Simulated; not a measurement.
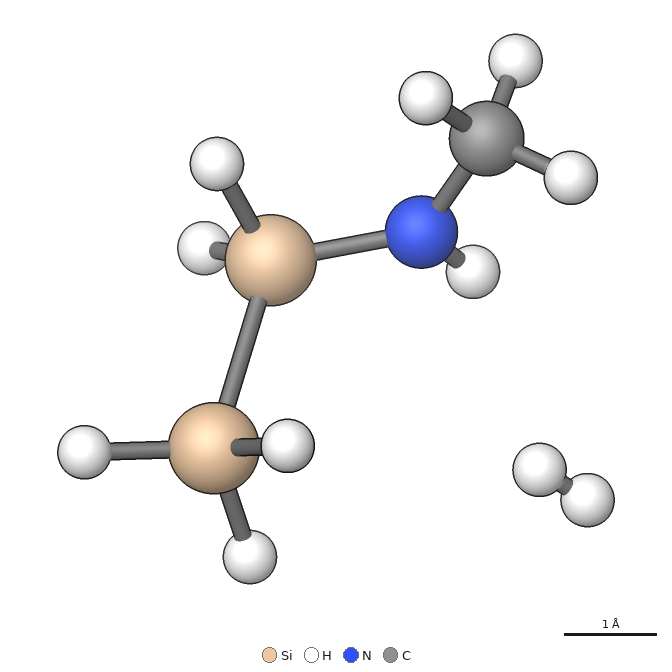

The picture shows the input geometry.

Input file:

```yaml
crystal:
  periodic: [false, false, false]
  atoms:
    - {symbol: Si, position_ang: [-0.862683, 0.493165, -0.838182]}
    - {symbol: H, position_ang: [2.413679, -2.054329, 0.661168]}
    - {symbol: H, position_ang: [-1.082356, 0.818563, -2.287479]}
    - {symbol: H, position_ang: [-1.817003, 1.365570, -0.154071]}
    - {symbol: Si, position_ang: [-1.562821, -1.729481, -0.508743]}
    - {symbol: H, position_ang: [1.793280, -1.797683, 0.759233]}
    - {symbol: N, position_ang: [0.651597, 0.878303, -0.207398]}
    - {symbol: C, position_ang: [0.956637, 1.799149, 0.849303]}
    - {symbol: H, position_ang: [-2.961255, -1.878754, -0.826060]}
    - {symbol: H, position_ang: [-0.795861, -2.757086, -1.227283]}
    - {symbol: H, position_ang: [-1.272829, -1.890462, 0.970842]}
    - {symbol: H, position_ang: [1.464949, 0.589980, -0.676029]}
    - {symbol: H, position_ang: [1.676614, 1.328434, 1.597026]}
    - {symbol: H, position_ang: [1.397868, 2.767542, 0.485831]}
    - {symbol: H, position_ang: [0.000284, 2.066990, 1.401941]}
basis:
  gaussian: {orbitals: def2-TZVP}
hamiltonian: {xc: pbe0, dispersion: d4}
relax: {f_tol: 0.005, max_steps: 200}
```

Command:

```sh
dft run in.yaml --threads 8 --pin off --events-out ev --progress --plain --max-ram 19148MiB
```

Result (its end):

```
1355 factors; their error is unknown
mean field -18452.57509064 eV, -678.1196269765 hartree, gradient 1.2e-5 eV, S^2 0.000000; 1 other end points of the search recorded, 0 dependent functions left out
the calculation of the forces begins
reference -18452.57513110 eV, -678.1196284632 hartree; 26, 26 occupied and 176, 176 virtual orbitals, 1355 factors
Total energy: -18452.83416515 eV, -678.1291477889 hartree
Atom 0 at    -0.892795     0.555976    -0.994754 Å, force    -0.000945    -0.001855     0.000400 eV/Å
Atom 1 at     2.594185    -1.762352     0.336545 Å, force    -0.001798     0.001451    -0.000424 eV/Å
Atom 2 at    -0.778190     0.475808    -2.476712 Å, force     0.000149    -0.000568    -0.000802 eV/Å
Atom 3 at    -1.965546     1.525528    -0.627069 Å, force    -0.001353     0.001161     0.000181 eV/Å
Atom 4 at    -1.546112    -1.546638    -0.160658 Å, force     0.000008    -0.003379    -0.000102 eV/Å
Atom 5 at     2.020921    -1.363935     0.071487 Å, force     0.001675    -0.001544     0.000402 eV/Å
Atom 6 at     0.610825     1.148876    -0.406488 Å, force     0.002376     0.003701     0.004921 eV/Å
Atom 7 at     0.858193     1.445366     0.987291 Å, force    -0.002755    -0.001926    -0.001045 eV/Å
Atom 8 at    -2.915505    -1.901970    -0.630041 Å, force     0.001370     0.001044     0.000321 eV/Å
Atom 9 at    -0.609435    -2.617864    -0.602507 Å, force    -0.001114     0.002083     0.000680 eV/Å
Atom 10 at    -1.559813    -1.541657     1.330026 Å, force     0.000195     0.000899    -0.001723 eV/Å
Atom 11 at     1.442186     0.954912    -0.940243 Å, force     0.001066    -0.001665    -0.003170 eV/Å
Atom 12 at     1.200958     0.580003     1.569612 Å, force     0.000974    -0.001255     0.000820 eV/Å
Atom 13 at     1.602635     2.239607     1.091321 Å, force     0.001278     0.001784    -0.001241 eV/Å
Atom 14 at    -0.062408     1.808242     1.452288 Å, force    -0.001126     0.000069     0.000781 eV/Å
Dipole moment:     0.274106     0.093767     0.060976 e Å
```

The PBE0-D4/def2-TZVP run behind this (15 atoms in its input) took 68 s of wall time on 8 threads of Arm Neoverse V1. The host was shared, so the time is rough. The program was a development build.
